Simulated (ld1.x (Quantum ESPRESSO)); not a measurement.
**Br: generating and testing a TM potential**

Do these settings give a usable potential? It is generated, then checked for transferability, scattering, ghosts and hardness.

The numbers are computed with ld1.x (Quantum ESPRESSO) 7.5 (PBE, scalar-relativistic, spin-unpolarised reference atom).

## (1) The atom and the settings

Typed settings, in words:

- element: bromine (Br, Z = 35)
- type: norm-conserving Troullier–Martins (Kleinman–Bylander form)
- frozen core: [Ar] 3d10
- valence charge: 7
- reference configuration: 4s2 4p4 (charge +1)
- partial waves: 4p (bound): rc 1.75 bohr; 4d channel at 0.45 Ry: rc 1.40 bohr; 4s (bound): rc 1.25 bohr
- local potential: the s channel
- core correction: not asked for

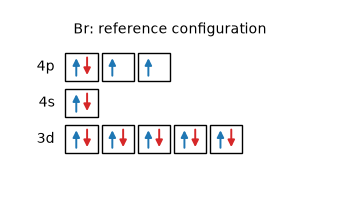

The outer shells as boxes. The arrows follow Hund's rule for the drawing; the calculation itself is spin-unpolarised.

An earlier all-electron run gives the scale for the radii.

All-electron outer shells of the reference configuration (PBE, scalar-relativistic, ld1.x):

```json
{"shell": "3d", "level (eV)": "-77.92", "outermost node (bohr)": "–", "outermost maximum (bohr)": "0.43"}
{"shell": "4s", "level (eV)": "-30.40", "outermost node (bohr)": "0.67", "outermost maximum (bohr)": "1.41"}
{"shell": "4p", "level (eV)": "-17.47", "outermost node (bohr)": "0.70", "outermost maximum (bohr)": "1.62"}
{"shell": "4d", "level (eV)": "-3.60", "outermost node (bohr)": "0.80", "outermost maximum (bohr)": "3.10"}
```

## (2) The generation run

Contents of Br.in:

```
 &input
   title='Br', zed=35., rel=1, dft='PBE', iswitch=3,
   config='[Ar] 3d10 4s2 4p4 4d-2',
   nld=3, rlderiv=1.90, eminld=-4.0, emaxld=5.0, deld=0.02
 /
 &inputp
   pseudotype=2, tm=.true., lloc=0,
   nlcc=.false.,
   file_pseudopw='Br.UPF', file_wfcaegen='ae.wfc', file_wfcncgen='nc.wfc', file_beta='beta', file_chi='chi'
 /
3
4P  2  1   4.00   0.00  1.75  1.75  0.0
4D  3  2  -2.00   0.45  1.40  1.40  0.0
4S  1  0   2.00   0.00  1.25  1.25  0.0
 &test
   configts(1)='4s2 4p4'
 /
```

On the command line:

```bash
$ ld1.x < Br.in > Br.out
```

The output, Br.out (without the banner and most projector matrices):

```text
     Program LD1 v.7.5
     --------------------------- All-electron run ----------------------------

     Br
     scalar relativistic calculation

     atomic number is 35.00
     dft =PBE   lsd =0 sic =0 latt =0  beta=0.20 tr2=1.0E-14
     Exchange-correlation= PBE
                           (   1   4   3   4   0   0   0)
     mesh =1213 r(mesh) =  98.95369 a.u. xmin = -7.00 dx = 0.01250
     1 Ry =  13.60569312 eV, c = 137.03599908

     n l     nl                  e(Ry)          e(Ha)          e(eV)
     1 0     1S 1( 2.00)      -979.7002      -489.8501    -13329.5007
     2 0     2S 1( 2.00)      -128.2097       -64.1049     -1744.3819
     2 1     2P 1( 6.00)      -113.1770       -56.5885     -1539.8512
     3 0     3S 1( 2.00)       -18.3226        -9.1613      -249.2912
     3 1     3P 1( 6.00)       -13.5756        -6.7878      -184.7061
     3 2     3D 1(10.00)        -5.7268        -2.8634       -77.9172
     4 0     4S 1( 2.00)        -2.2340        -1.1170       -30.3949
     4 1     4P 1( 4.00)        -1.2841        -0.6420       -17.4705

     final scf error:  7.6E-15 reached in  36 iterations

     Etot =   -5211.906836 Ry,   -2605.953418 Ha,  -70911.604995 eV

     Ekin =    5324.744794 Ry,    2662.372397 Ha,   72446.843628 eV
     Encl =  -12540.516438 Ry,   -6270.258219 Ha, -170622.418263 eV
     Eh   =    2187.388516 Ry,    1093.694258 Ha,   29760.936891 eV
     Exc  =    -183.523708 Ry,     -91.761854 Ha,   -2496.967251 eV

     normalization and overlap integrals

     s(1S/1S) =  1.000000  <r> =   0.0427  <r2> =    0.0025  r(max) =   0.0279
     s(2S/2S) =  1.000000  <r> =   0.1895  <r2> =    0.0424  r(max) =   0.1584
     s(2P/2P) =  1.000000  <r> =   0.1654  <r2> =    0.0335  r(max) =   0.1280
     s(3S/3S) =  1.000000  <r> =   0.5514  <r2> =    0.3497  r(max) =   0.4817
     s(3P/3P) =  1.000000  <r> =   0.5640  <r2> =    0.3727  r(max) =   0.4817
     s(3D/3D) =  1.000000  <r> =   0.5899  <r2> =    0.4315  r(max) =   0.4305
     s(4S/4S) =  1.000000  <r> =   1.6337  <r2> =    3.0460  r(max) =   1.4115
     s(4P/4P) =  1.000000  <r> =   1.9618  <r2> =    4.4581  r(max) =   1.6196

     ------------------------ End of All-electron run ------------------------

     --------------------- Generating NC pseudopotential ---------------------

      Generating local pot.: lloc=0, matching radius rcloc =   1.2500

      Wfc   4P  rcut= 1.768  Using Troullier-Martins method

      Wfc   4D  rcut= 1.411  Using Troullier-Martins method

     ------------------- End of pseudopotential generation -------------------

     [... the all-electron block is printed once more ...]


     Computing logarithmic derivative in   1.89349
     Computing logarithmic derivative in   1.89349
     Computing the partial wave expansion
       no projector for channel:   0
     R is outside the sphere for l=    1 j= 0.00
     R is outside the sphere for l=    2 j= 0.00

     ---------------------- Testing the pseudopotential ----------------------

     Br
     scalar relativistic calculation

     atomic number is 35.00   valence charge is  7.00
     dft =PBE   lsd =0 sic =0 latt =0  beta=0.20 tr2=1.0E-14
     mesh =1213 r(mesh) =  98.95369 xmin = -7.00 dx = 0.01250

     n l     nl             e AE (Ry)        e PS (Ry)    De AE-PS (Ry)
     1 0     4S   1( 2.00)       -2.23398       -2.23399        0.00001
     2 1     4P   1( 4.00)       -1.28406       -1.28406        0.00001

     eps = 1.4E-16  iter = 12

     Etot =   -5211.906836 Ry,   -2605.953418 Ha,  -70911.604995 eV
     Etotps =   -25.819557 Ry,     -12.909779 Ha,    -351.292972 eV

     Ekin =       7.926440 Ry,       3.963220 Ha,     107.844715 eV
     Encl =     -46.827770 Ry,     -23.413885 Ha,    -637.124264 eV
     Ehrt =      17.500261 Ry,       8.750130 Ha,     238.103178 eV
     Ecxc =      -4.386755 Ry,      -2.193377 Ha,     -59.684841 eV
     Epseu=      -0.031734 Ry,      -0.015867 Ha,      -0.431760 eV

     ---------------------- End of pseudopotential test ----------------------
```

Wall time 1.5 s (1 thread of Neoverse-V1, shared host). (Generation and the later configuration tests together.)

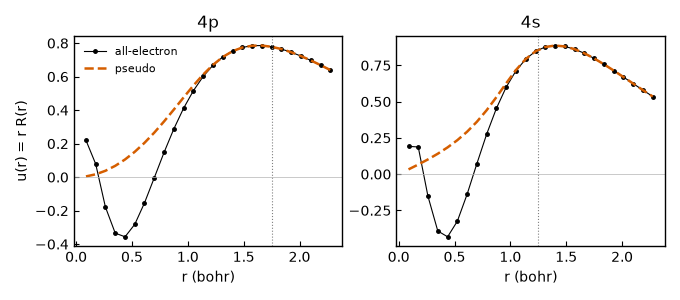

All-electron and pseudo partial waves (4p, 4s), with the matching radii dotted. The curves join 26 sampled radii, too few to resolve the innermost nodes.

## (3) Configuration tests

Contents of Br.test.in:

```
 &input
   title='Br', zed=35., rel=1, dft='PBE', iswitch=2,
   config='[Ar] 3d10 4s2 4p4 4d-2'
 /
 &test
   file_pseudo='Br.UPF', nconf=8,
   configts(1)='4s2 4p4',
   configts(2)='4s2 4p5',
   configts(3)='4s2 4p3',
   configts(4)='4s2 4p2',
   configts(5)='4s1 4p6',
   configts(6)='4s2 4p4.5',
   configts(7)='4s2 4p5.3',
   configts(8)='4s2 4p1'
 /
```

On the command line:

```bash
$ ld1.x < Br.test.in > Br.test.out
```

Br.test.out, the pseudopotential blocks:

```text
     ---------------------- Testing the pseudopotential ----------------------

     Br
     scalar relativistic calculation

     atomic number is 35.00   valence charge is  7.00
     dft =PBE   lsd =0 sic =0 latt =0  beta=0.20 tr2=1.0E-14
     mesh =1213 r(mesh) =  98.95369 xmin = -7.00 dx = 0.01250

     n l     nl             e AE (Ry)        e PS (Ry)    De AE-PS (Ry)
     1 0     4S   1( 2.00)       -2.23398       -2.23399        0.00001
     2 1     4P   1( 4.00)       -1.28406       -1.28406        0.00001

     eps = 9.9E-15  iter = 10

     Etot =   -5211.906836 Ry,   -2605.953418 Ha,  -70911.604995 eV
     Etotps =   -25.819557 Ry,     -12.909779 Ha,    -351.292972 eV

     Ekin =       7.926440 Ry,       3.963220 Ha,     107.844715 eV
     Encl =     -46.827770 Ry,     -23.413885 Ha,    -637.124264 eV
     Ehrt =      17.500261 Ry,       8.750130 Ha,     238.103178 eV
     Ecxc =      -4.386755 Ry,      -2.193377 Ha,     -59.684841 eV
     Epseu=      -0.031734 Ry,      -0.015867 Ha,      -0.431760 eV

     ---------------------- End of pseudopotential test ----------------------

     ---------------------- Testing the pseudopotential ----------------------

     Br
     [...]
     n l     nl             e AE (Ry)        e PS (Ry)    De AE-PS (Ry)
     1 0     4S   1( 2.00)       -1.47984       -1.47902       -0.00082
     2 1     4P   1( 5.00)       -0.57767       -0.57700       -0.00067

     eps = 7.6E-15  iter = 14

     Etot =   -5212.829535 Ry,   -2606.414768 Ha,  -70924.158959 eV
     Etotps =   -26.742016 Ry,     -13.371008 Ha,    -363.843658 eV
     dEtot_ae =      -0.922699 Ry
     dEtot_ps =      -0.922458 Ry,   Delta E=      -0.000241 Ry

     [...]
     ---------------------- End of pseudopotential test ----------------------

     ---------------------- Testing the pseudopotential ----------------------

     Br
     [...]
     n l     nl             e AE (Ry)        e PS (Ry)    De AE-PS (Ry)
     1 0     4S   1( 2.00)       -3.07502       -3.07655        0.00153
     2 1     4P   1( 3.00)       -2.07453       -2.07579        0.00127

     eps = 6.7E-16  iter = 14

     Etot =   -5210.233974 Ry,   -2605.116987 Ha,  -70888.844544 eV
     Etotps =   -24.145798 Ry,     -12.072899 Ha,    -328.520312 eV
     dEtot_ae =       1.672862 Ry
     dEtot_ps =       1.673760 Ry,   Delta E=      -0.000897 Ry

     [...]
     ---------------------- End of pseudopotential test ----------------------

     ---------------------- Testing the pseudopotential ----------------------

     Br
     [...]
     n l     nl             e AE (Ry)        e PS (Ry)    De AE-PS (Ry)
     1 0     4S   1( 2.00)       -3.98388       -3.98668        0.00279
     2 1     4P   1( 2.00)       -2.93163       -2.93363        0.00201

     eps = 2.3E-15  iter = 12

     Etot =   -5207.736308 Ry,   -2603.868154 Ha,  -70854.862071 eV
     Etotps =   -21.645954 Ry,     -10.822977 Ha,    -294.508213 eV
     dEtot_ae =       4.170528 Ry
     dEtot_ps =       4.173603 Ry,   Delta E=      -0.003075 Ry

     [...]
     ---------------------- End of pseudopotential test ----------------------

     ---------------------- Testing the pseudopotential ----------------------

     Br
     [...]
     n l     nl             e AE (Ry)        e PS (Ry)    De AE-PS (Ry)
     1 0     4S   1( 1.00)       -1.53798       -1.53700       -0.00097
     2 1     4P   1( 6.00)       -0.62168       -0.62110       -0.00058

     eps = 7.9E-15  iter = 16

     Etot =   -5211.920279 Ry,   -2605.960139 Ha,  -70911.787892 eV
     Etotps =   -25.833000 Ry,     -12.916500 Ha,    -351.475866 eV
     dEtot_ae =      -0.013443 Ry
     dEtot_ps =      -0.013443 Ry,   Delta E=      -0.000000 Ry

     [...]
     ---------------------- End of pseudopotential test ----------------------

     ---------------------- Testing the pseudopotential ----------------------

     Br
     [...]
     n l     nl             e AE (Ry)        e PS (Ry)    De AE-PS (Ry)
     1 0     4S   1( 2.00)       -1.84438       -1.84386       -0.00052
     2 1     4P   1( 4.50)       -0.91887       -0.91843       -0.00044

     eps = 9.4E-15  iter = 17

     Etot =   -5212.456550 Ry,   -2606.228275 Ha,  -70919.084238 eV
     Etotps =   -26.369250 Ry,     -13.184625 Ha,    -358.771922 eV
     dEtot_ae =      -0.549714 Ry
     dEtot_ps =      -0.549693 Ry,   Delta E=      -0.000021 Ry

     [...]
     ---------------------- End of pseudopotential test ----------------------

     ---------------------- Testing the pseudopotential ----------------------

     Br
     [...]
     n l     nl             e AE (Ry)        e PS (Ry)    De AE-PS (Ry)
     1 0     4S   1( 2.00)       -1.27532       -1.27444       -0.00088
     2 1     4P   1( 5.30)       -0.38640       -0.38570       -0.00070

     eps = 1.1E-15  iter = 14

     Etot =   -5212.973845 Ry,   -2606.486922 Ha,  -70926.122387 eV
     Etotps =   -26.886144 Ry,     -13.443072 Ha,    -365.804627 eV
     dEtot_ae =      -1.067009 Ry
     dEtot_ps =      -1.066587 Ry,   Delta E=      -0.000422 Ry

     [...]
     ---------------------- End of pseudopotential test ----------------------

     ---------------------- Testing the pseudopotential ----------------------

     Br
     [...]
     n l     nl             e AE (Ry)        e PS (Ry)    De AE-PS (Ry)
     1 0     4S   1( 2.00)       -4.94764       -4.94905        0.00141
     2 1     4P   1( 1.00)       -3.84312       -3.84256       -0.00057

     eps = 5.9E-16  iter = 12

     Etot =   -5204.353576 Ry,   -2602.176788 Ha,  -70808.837653 eV
     Etotps =   -18.261462 Ry,      -9.130731 Ha,    -248.459852 eV
     dEtot_ae =       7.553260 Ry
     dEtot_ps =       7.558095 Ry,   Delta E=      -0.004835 Ry

     [...]
     ---------------------- End of pseudopotential test ----------------------
```

The tests as a table, with energies relative to 4s2 4p4.

| valence configuration | charge | ΔE all-electron (eV) | error AE − PS (meV) |
| --- | --- | --- | --- |
| 4s2 4p5 | 0 | -12.554 | -3.3 |
| 4s2 4p3 | +2 | 22.760 | -12 |
| 4s2 4p2 | +3 | 56.743 | -42 |
| 4s1 4p6 | 0 | -0.183 | 0.0 |
| 4s2 4p4.5 | +0.5 | -7.479 | -0.3 |
| 4s2 4p5.3 | -0.3 | -14.517 | -5.7 |
| 4s2 4p1 | +4 | 102.767 | -66 |

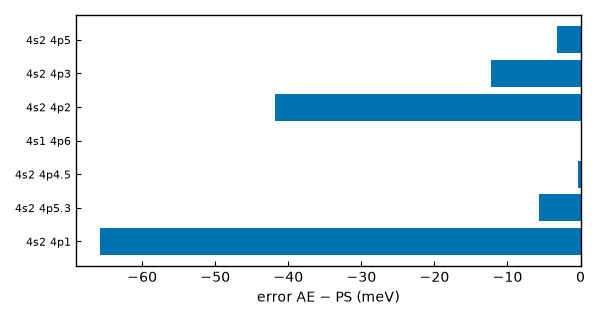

Error of the potential in each test configuration.

## (4) Does it scatter like the atom?

Taken from the files of the generation run. The phase is arctan(r·u′/u) with u = r·R, unwrapped, with energies in Ry. A pole is an energy at which the radial function vanishes at the test radius. The pseudo phase is shifted by a multiple of π to meet the all-electron one at the reference energy. Levels narrower than the energy grid can be missing from the poles. The last column is the largest difference on the grid between −1 and +1 Ry.

| channel | radius (bohr) | reference (Ry) | poles AE | poles PS | window around the reference with phases within 0.05 rad (Ry) | largest difference near zero (rad) |
| --- | --- | --- | --- | --- | --- | --- |
| s | 1.89 | -2.23 | 0.10 | 0.04 | below 3.3 | 0.008 |
| p | 1.89 | -1.28 | 1.86 | 2.06 | below 4.7 | 0.008 |
| d | 1.89 | 0.45 | 4.82 | none | the whole range | 0.002 |

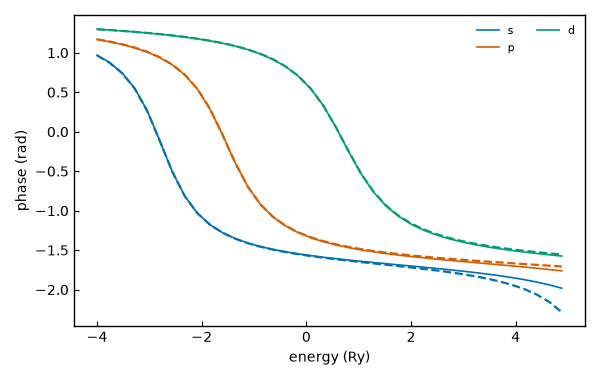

All-electron (solid) and pseudo (dashed) phases against energy.

## (5) Plane-wave convergence, by spherical Bessel functions

This step uses the generator's waves and projectors in a separate script. Basis: spherical Bessel functions vanishing at 20 bohr, q² up to the cutoff; potential fixed at the reference.

All-electron valence levels (Ry): 4p -1.2841, 4s -2.2340. The lowest levels of each channel (Ry) by cutoff; the last column sums, over occupied levels, occupation times the distance from the level at 400 Ry. A positive value at high cutoff is not a bound level.

| cutoff (Ry) | p #1 | p #2 | d #1 | s #1 | f #1 | Σ f·Δε (mRy) |
| --- | --- | --- | --- | --- | --- | --- |
| 8 | -1.3044 | -0.2622 | -0.2763 | -2.0390 | -0.0480 | 471.2 |
| 12 | -1.4850 | -0.5156 | -0.2821 | -2.1520 | -0.0480 | 967.6 |
| 18 | -10.4909 | -1.2628 | -0.2824 | -2.2086 | -0.0480 | 135.8 |
| 25 | -26.3061 | -1.2820 | -0.2843 | -2.2122 | -0.0480 | 51.9 |
| 35 | -36.0157 | -1.2836 | -0.2924 | -2.2184 | -0.0480 | 33.0 |
| 50 | -37.2624 | -1.2839 | -0.8979 | -2.2309 | -0.0480 | 6.9 |
| 60 | -40.9797 | -1.2840 | -4.2729 | -2.2320 | -0.0480 | 4.1 |
| 80 | -48.2073 | -1.2840 | -6.7880 | -2.2324 | -0.0480 | 3.2 |
| 100 | -48.7036 | -1.2841 | -7.0799 | -2.2335 | -0.0480 | 0.9 |
| 120 | -49.9706 | -1.2841 | -7.1101 | -2.2338 | -0.0480 | 0.4 |
| 400 | -51.3934 | -1.2841 | -7.2156 | -2.2340 | -0.0480 | 0.0 |

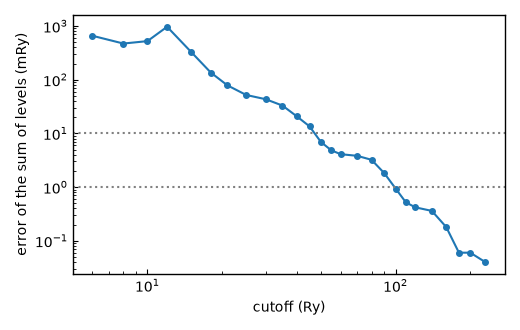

Occupation-weighted error of the valence levels against the cutoff; the dotted lines mark 10 and 1 mRy.

The sum stays within 10 mRy from 50 Ry and within 1 mRy from 100 Ry. The sum leaves out empty levels, which can need more. Ghost test: ghost states, bound below the all-electron valence or empty levels of the same l: p at -699.2 eV, d at -98.2 eV.

## (6) Results

```
                                                quantity                            value
               cutoffs for 10 and 1 mRy, occupied levels                 50 Ry and 100 Ry
                                            bound ghosts  p at -699.24 eV, d at -98.17 eV
                            largest test error (AE − PS)             -66 meV, for 4s2 4p1
largest phase difference near zero energy, channels read                        0.008 rad
```

It has a bound ghost (p, d), a state that the atom doesn't have, and that rules the file out. The worst unpolarised test, 4s2 4p1, is off by 66 meV on 102.8 eV; by total energies transferability rates as fair. That test lies far up in energy; among those under 40 eV, nearer to bonding, the largest error is 12 meV. By its cutoff, 50 Ry for the looser tolerance, it is of middling hardness. The slowest occupied level is 4s: taken alone it needs 90 Ry to come within 1 mRy, against 30 Ry for 4p. Near zero energy the phases of the channels with partial waves agree within 0.008 rad. These are tests on the free atom; a crystal test is still owed.
